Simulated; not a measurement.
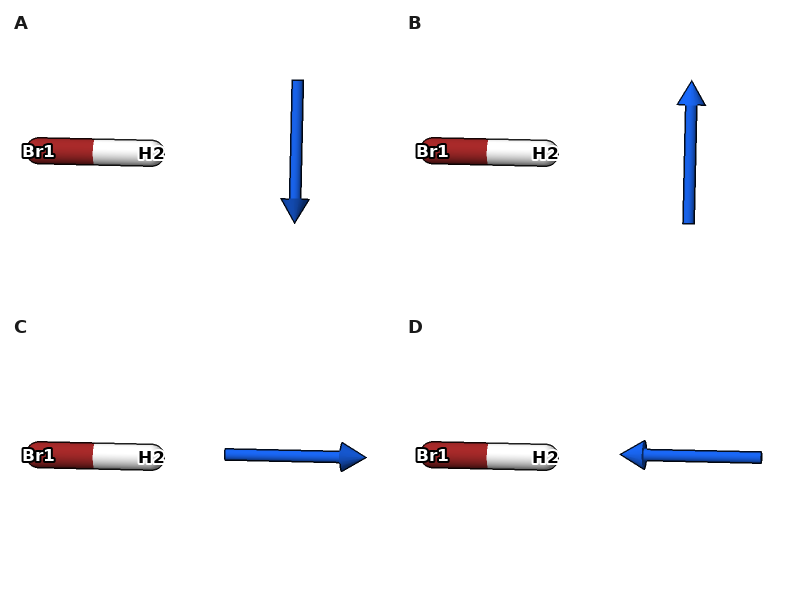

The same molecule four times, each with an arrow. The geometry was computed by an optimisation with PBE0-D4/def2-TZVP. No frequency run is at hand to confirm it as a minimum. Properties computed with RKS PBE0-D4/def2-TZVP.

Which arrow points along the dipole moment, from the negative to the positive end?

Answer. C. The dipole moment is 0.95 D; it points from the side of Br1 to the side of H2 (the outermost atoms at the two ends).

The PBE0-D4/def2-TZVP relaxation behind this (2 atoms in its input) needed 1.3 s of wall time on 2 threads (processor not recorded). The program was a development build.
